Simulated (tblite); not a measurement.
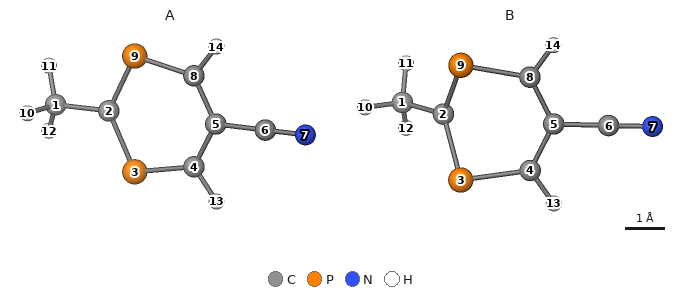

Two geometries of C6H5NP2, drawn at one scale. One is the start of a relaxation, the other its converged end. A ball-and-stick model, seen at a tilt.

The calculation used tblite, GFN2-xTB geometry optimisation, gas phase. 

Which of the two is the end point?

Answer. Structure A is the relaxed one. The largest moves after the best rigid fit, 0.90 Å, are those of P3 and P9. Largest moves by element: P 0.90 Å, N 0.83 Å, H 0.55 Å, C 0.44 Å. Some distances before and after: P3–C4 1.844 → 1.730 Å, C8–P9 1.835 → 1.730 Å, C2–P9 1.848 → 1.744 Å, C2–P3 1.825 → 1.744 Å. Among the angles between lasting bonds that change: P3–C2–P9 117.0° → 129.8°, C2–P9–C8 97.4° → 103.8°, C2–P3–C4 97.8° → 103.8°. Groups turn about C2–P9 by about 50°, C2–P3 by about 50°, P3–C4 by about 25°. After 56 geometry steps the energy has fallen by 138.8 kJ/mol.
